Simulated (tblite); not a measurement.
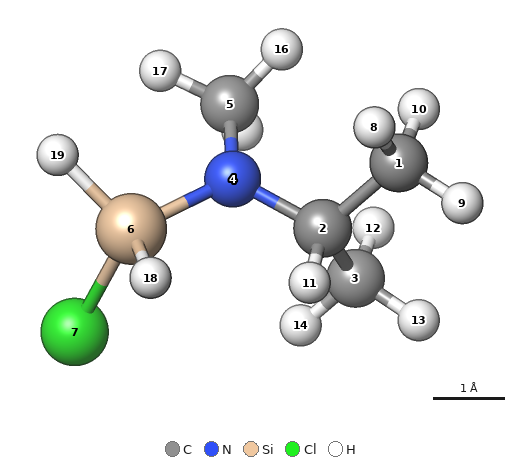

Fig. 1: The structure (ball-and-stick view, seen on its broad side; atoms are numbered from 1 in the order of the input). Bond lengths as drawn: Cl–Si 2.08 Å, C–C 1.52 Å, C–H 1.09 to 1.10 Å, C–N 1.45 to 1.46 Å, H–Si 1.48 Å and N–Si 1.70 Å.

# Run report: C₄H₁₂ClNSi, polarizability calculation

C₄H₁₂ClNSi, computed with GFN2-xTB, R-SCC (tblite 0.8.0).

The geometry comes from this level: PBE0-D4/def2-TZVP.

**The input (job.py)**
```python
import json
import numpy as np
from tblite.interface import Calculator
from tblite.library import ffi
from tblite.interface import symbols_to_numbers

symbols = list(map(str, np.loadtxt("geom.xyz", skiprows=2, usecols=0, dtype=str, ndmin=1)))
numbers = np.array(symbols_to_numbers(symbols))
positions = np.loadtxt("geom.xyz", skiprows=2, usecols=(1, 2, 3), ndmin=2) / 0.529177210903

def dipole(field):
    xtb = Calculator("GFN2-xTB", numbers, positions, charge=0, uhf=0)
    xtb.set("verbosity", 0)
    xtb.set("accuracy", 0.01)
    xtb.add("electric-field", ffi.new("double[3]", list(field)))
    return xtb.singlepoint()

F = 0.0005  # field step, atomic units
res = dipole([0.0, 0.0, 0.0])
alpha = np.array([(dipole(F * v).get('dipole') - dipole(-F * v).get('dipole')) / (2 * F) for v in np.eye(3)])
print(f"E = {res.get('energy'):.8f} Eh")
print("polarizability tensor (bohr^3)")
for row in alpha:
    print("".join(f"{v:12.4f}" for v in row))
w = np.linalg.eigvalsh((alpha + alpha.T) / 2)
print("principal values", np.round(w, 3), " isotropic %.3f" % w.mean())
out = {k: np.asarray(res.get(k)).tolist() for k in ("energy", "gradient", "charges", "dipole", "orbital-energies", "orbital-occupations")}
out.update(symbols=symbols, positions=(positions * 0.529177210903).tolist(), alpha=alpha.tolist())
json.dump(out, open("results.json", "w"))
```

**File geom.xyz**
```
19

C      0.246600     1.769000    -0.876900
C      0.643500     0.426500    -0.279700
C      1.044800    -0.568900    -1.361200
N     -0.392300    -0.094700     0.613700
C     -1.663900    -0.443600     0.015600
Si     0.032400    -0.700600     2.140700
Cl     0.785200    -2.639400     2.130500
H     -0.040000     2.472400    -0.092900
H      1.083100     2.194900    -1.435400
H     -0.590100     1.668300    -1.572700
H      1.522700     0.598900     0.353000
H      0.226100    -0.745800    -2.063400
H      1.890300    -0.183900    -1.935900
H      1.333600    -1.526200    -0.922700
H     -1.585900    -1.264500    -0.706800
H     -2.112400     0.415700    -0.491700
H     -2.360700    -0.758300     0.795200
H      1.116600     0.134600     2.702900
H     -1.179600    -0.754400     2.987700
```

Run on 1 thread of Intel Xeon @ 2.70GHz, 189 GiB of memory available, shared host.

Launched with:
```bash
python job.py
```

**Log**
```
E = -23.96296494 Eh
polarizability tensor (bohr^3)
     78.3209    -10.8096      1.5331
    -10.8094    103.4473     -9.3535
      1.5329     -9.3535     83.9432
principal values [ 73.871  81.138 110.703]  isotropic 88.570
```

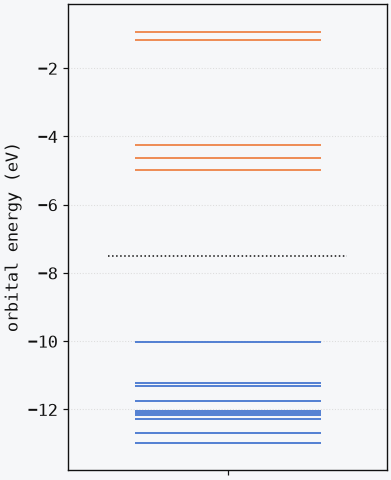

Fig. 2: Orbital energies near the frontier; the dotted line parts filled from empty levels, and levels within 0.02 eV of each other stand side by side. Highest filled −10.02 eV, lowest empty −4.97 eV, 5.05 eV apart.

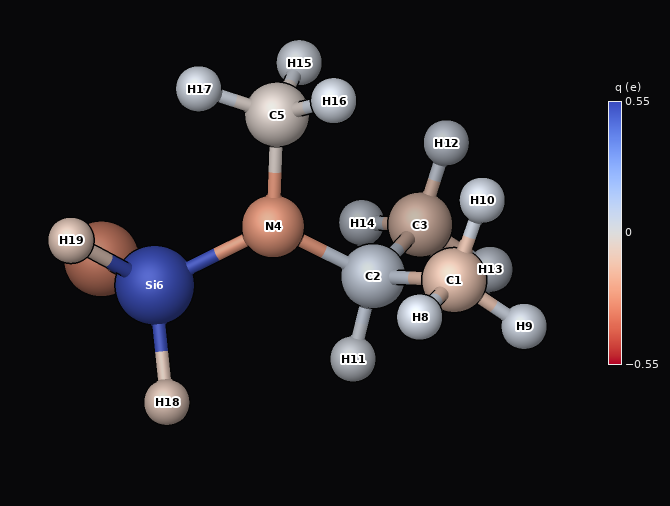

Fig. 3: Mulliken charges, as the colour of each atom (ball-and-stick view, seen at a tilt; atoms are numbered from 1 in the order of the input). By element: C −0.11 to +0.05, N −0.25, Si +0.52, Cl −0.29 and H −0.08 to +0.04 e.

**Key numbers**

| quantity | value |
| --- | --- |
| outcome | converged |
| total energy | −23.962965 hartree |
| basis functions | 50 |
| largest force | 1.065 eV/Å |
| HOMO | −10.02 eV |
| LUMO | −4.97 eV |
| dipole moment | 2.94 D |
| peak memory | 0.067 GiB |

**Notes**

Settings chosen away from the usual ones: displacement.

Timing: the tblite run behind this (19 atoms in its input) took 0.47 s on one thread of Intel Xeon at 2.7 GHz. The machine was shared with other jobs, which can slow a run.
